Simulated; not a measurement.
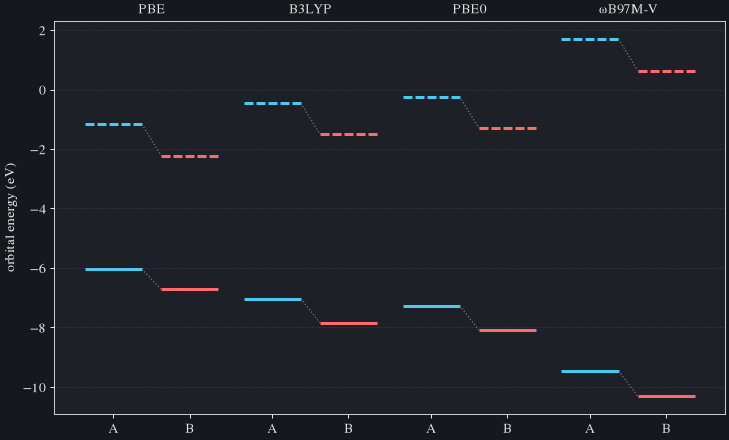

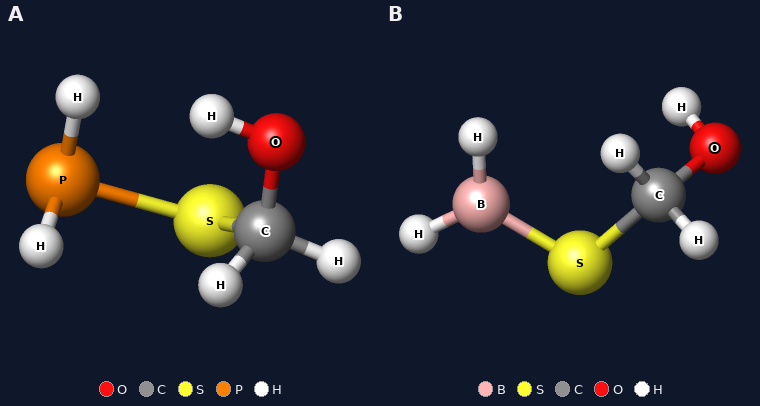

One change: A, CH₅OPS (SMILES OCSP), becomes B, CH₅BOS (SMILES BSCO). PH₂ on S is replaced by BH₂. HOMO (solid) and LUMO (dashed) computed in def2-TZVPP at PBE0-D4/def2-TZVP geometries, both minima by their frequencies, gas phase. Empty levels above zero depend strongly on the basis.

What does the change do to HOMO and LUMO?

PBE: the HOMO falls by 0.68 eV, the LUMO falls by 1.06 eV, and the separation goes from 4.87 to 4.50 eV. B3LYP: the HOMO falls by 0.81 eV, the LUMO falls by 1.04 eV, and the separation goes from 6.57 to 6.35 eV. PBE0: the HOMO falls by 0.81 eV, the LUMO falls by 1.06 eV, and the separation goes from 7.03 to 6.78 eV. ωB97M-V: the HOMO falls by 0.84 eV, the LUMO falls by 1.07 eV, and the separation goes from 11.16 to 10.93 eV.

Do the functionals agree on the effect?

They agree on the direction for both levels; the HOMO shift lies between −0.84 and −0.68 eV and the LUMO shift between −1.07 and −1.04 eV, while the separations themselves differ by up to 6.4 eV between functionals.

Caveats: one conformer of each flexible molecule.
